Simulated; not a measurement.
C$_{3}$H$_{9}$NZn (SMILES C[CH](C)[Zn][NH2])

```xyz
14

C    -0.9163    0.1146    1.3733
C     0.3250    0.4043    0.5310
C     1.4494   -0.5834    0.8384
N    -0.5244    0.3609   -3.1518
Zn   -0.0936    0.4512   -1.3807
H    -0.6795    0.1200    2.4545
H    -1.7171    0.8554    1.2159
H    -1.3434   -0.8782    1.1510
H     0.6829    1.4183    0.7902
H     1.1697   -1.6197    0.5829
H     2.3773   -0.3526    0.2903
H     1.7023   -0.5828    1.9159
H     0.2196    0.4314   -3.8414
H    -1.3055    0.9143   -3.4949
```

Geometry: PBE0-D4/def2-SVP.

All numbers below come from isolated molecule in a Gaussian basis; Kohn-Sham density functional theory, functional PBE0.

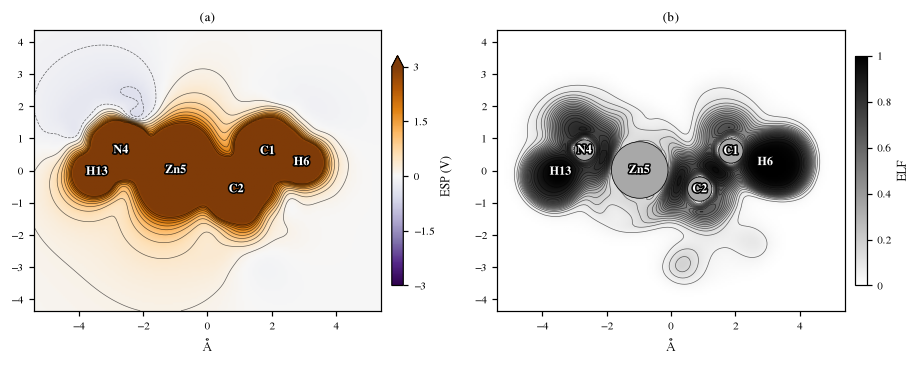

Figure 1. (a) molecular electrostatic potential; (b) ELF on the plane of atoms C2, C1 and H6. Grey discs cover the atomic cores in the ELF map.

Q: Read the bonding off the picture.

A: The plane passes through C, N, Zn and H nuclei. C–C (1.53 Å): the ELF peaks at about 0.95 between the atoms: a shared electron pair. Zn–N (1.82 Å): the ELF peaks at about 0.85 in the valence shell of N, 0.7 Å from its nucleus, and is about 0.25 at the midpoint. C–Zn (1.96 Å): the ELF peaks at about 0.90 in the valence shell of C, 0.7 Å from its nucleus, and is about 0.50 at the midpoint. N–H (1.02 Å): the ELF climbs to about 1 towards the hydrogen, as it does in any bond to H; a covalent bond by its length. C–H (1.11 Å): the ELF climbs to about 1 towards the hydrogen (a covalent bond by its length). In this plane, outside the dense part of the molecule, the potential is most negative (−0.5 V) near N4.

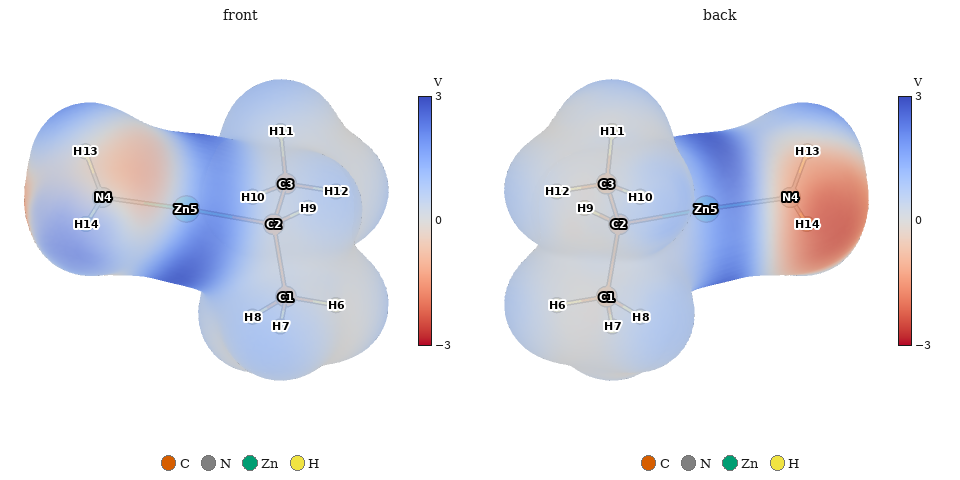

Figure 2. The electrostatic potential painted on the density surface at 0.004 e/bohr³, seen from the front and from behind; red is negative and blue positive.

Q: Describe the electrostatic potential map.

A: The most negative region (about −2.1 V, or −48 kcal/mol for a unit charge) lies over N4, the most positive (about +2.6 V, or +60 kcal/mol for a unit charge) over Zn5. N4 is a likely acceptor of a hydrogen bond.

Q: What dipole moment does the calculation give?

A: Its dipole moment is 0.95 D.

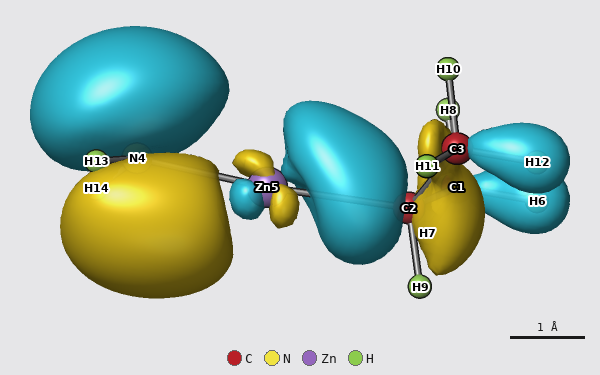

Figure 3. The HOMO at ±0.08 Å⁻³ᐟ² (yellow and cyan are the two phases), seen from one side.

Q: Where does this orbital lie, and at what energy?

A: By Hirshfeld shares it lies mainly on N4 (about 65 %), Zn5 (about 15 %) and C2 (about 5 %). Its energy is −6.58 eV.

Timing: the run behind this (14 atoms in its input) took 6.6 s of wall time on 2 threads of Arm Neoverse V2. Command: `dft run input.yaml --threads 2 --pin off --max-ram 6090MiB --events-out events.jsonl --progress --plain --runs-dir runs`. The host was shared, and the program was a development build.
